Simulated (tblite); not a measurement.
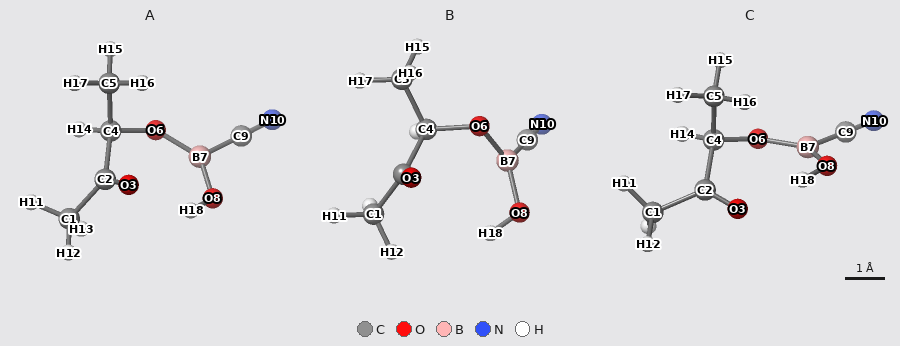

3 geometries from one relaxation of C$_{5}$H$_{8}$BNO$_{3}$, in shuffled order. The picture is a ball-and-stick view, seen at a tilt.

The calculation used GFN2-xTB geometry optimisation, gas phase in tblite 0.8.0. 

### Put them in the order of the run, from the start to the converged end.

B, A, C. They are steps 0, 84, 219, at +189.5 kJ/mol, +17.8 kJ/mol relative to the last. The atom that moves furthest after the best rigid fit is H18 (2.05 Å). Largest moves by element: H 2.05 Å, O 1.62 Å, N 0.86 Å, C 0.63 Å, B 0.42 Å. Some distances before and after: O6–B7 1.484 → 1.360 Å, B7–O8 1.454 → 1.336 Å, C1–H11 1.121 → 1.088 Å, O8–H18 0.991 → 0.969 Å. Among the angles between lasting bonds that change: C4–O6–B7 110.2° → 130.3°, B7–O8–H18 104.8° → 115.7°, O6–B7–O8 120.2° → 129.1°. Groups turn about C4–O6 by about 140°, O6–B7 by about 100°, B7–O8 by about 80°. The energy falls by 189.5 kJ/mol in 219 geometry steps.

Time and hardware: the GFN2-xTB geometry optimisation behind this (18 atoms in its input) took 1.6 s (wall time) on one thread of Arm Neoverse V1, with a peak memory of 0.18 GiB. The host was shared, so the time is rough.
